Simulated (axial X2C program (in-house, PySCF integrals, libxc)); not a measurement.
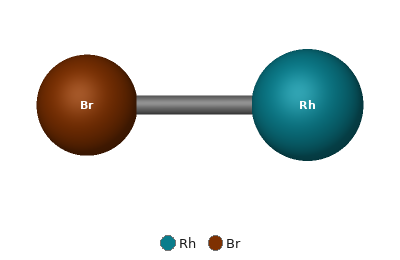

Fig. 1: The molecule at the reference distance of 2.322 Å.

**Relativistic diatomic calculation for RhBr⁺**

- system: RhBr⁺, single determinant with M_S = 3/2 and |Λ| = 0.
- method: PBE0, spin-free X2C-1e, Rh dyall-cv3z, Br dyall-cv3z (cores contracted) (axial X2C program (in-house, PySCF integrals, libxc))

### Input file
```
{"zs": [45, 35], "q": 1, "bas": ["dyall-cv3z", "dyall-cv3z"], "levels": ["PBE0", "HF", "BP86"], "cc": true, "r0": 2.39, "thr": -2.0, "nmax": 90, "npts": 10, "nst": 2, "ntry": 6}
```

The line is the task of a batch: nuclear charges, charge, bases, the levels to run, a first guess of the distance and further settings. This report covers PBE0 without spin-orbit coupling. The log is that of the reference distance 2.322 Å.

The run was one of a batch that the task file lists, launched with:
```bash
python <driver script> task.json out
```

### The program's output
```
spin-free X2C-1e  PBE0
basis functions 252  fitting functions 1247  grid points 5801
iter        total energy     max residual
   1      -7389.047870127     2.42e+00
   2      -7389.144110050     3.30e-03
   3      -7389.144125918     2.99e-03
   4      -7389.144133933     4.61e-04
   5      -7389.144136640     4.66e-04
   6      -7389.144137070     6.41e-05
   7      -7389.144137084     2.64e-05
   8      -7389.144137088     7.97e-06
converged
one-electron -10915.20714596  Coulomb 3399.24688987  exact exchange -57.10541686  xc functional -175.01649481  nuclear repulsion 358.93803066
```

### The points of the curve

```csv
R (Å),E (hartree),"dipole (D; origin at the first atom, positive when the second is positive)",highest filled (eV),lowest empty (eV)
2.183,−7389.145243,1.31,−14.05,−10.63
2.252,−7389.146185,1.22,−14.09,−10.73
2.322,−7389.144137,1.14,−14.14,−10.82
2.403,−7389.139047,1.07,−14.19,−10.92
2.485,−7389.131993,1.01,−14.23,−11.01
```

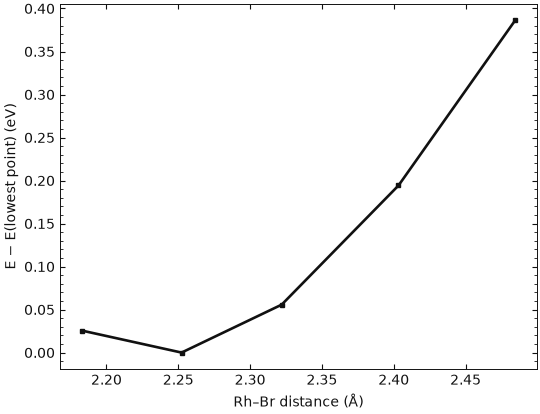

Fig. 2: Energy at 5 bond lengths, for one set of occupations held fixed; the line joins the points. The lowest point is at 2.25 Å; the points are too few or too rough near it for spectroscopic constants. The lowest point lies 2.07 eV below Rh⁺ + Br.

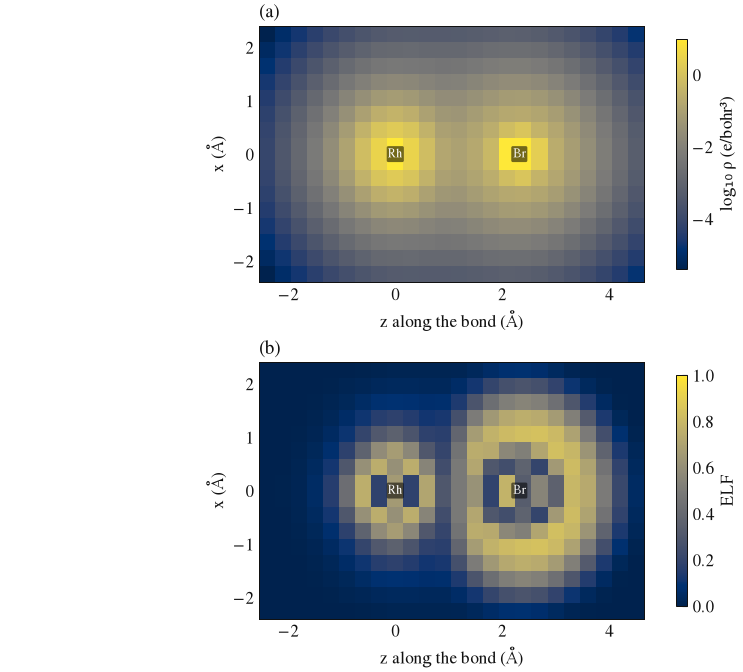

Fig. 3: (a) electron density on a logarithmic scale; (b) electron localisation function, in a plane that holds the axis, at 2.32 Å, on points 0.3 Å apart (one half computed, the other mirrored); the structure near the nuclei is finer than these points.

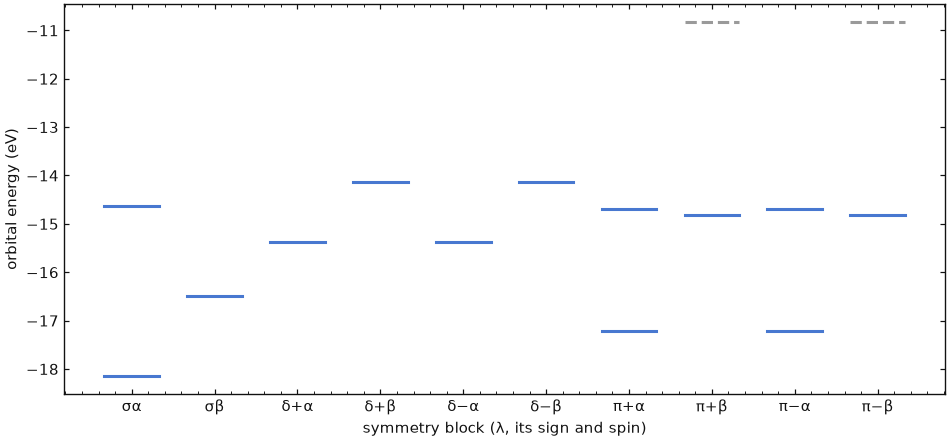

Fig. 4: Orbital energies near the frontier at 2.32 Å, filled (solid) and empty (dashed); a label such as π−α means λ = −1 and α spin. The highest filled orbital (δ+β; 100 % Rh d) lies at −14.14 eV, the lowest empty one (π−β; 69 % Rh d, 27 % Br p) at −10.82 eV.

### Summary

- outcome: converged
- largest ⟨S²⟩ along the curve: 3.76
- hardware: 1 thread of Arm Neoverse V1, 24 GiB of memory available, shared host
- wall time: 9.5 s
- peak memory: 0.99 GiB

### Notes

Limits: 5 of the 10 points asked for were kept.
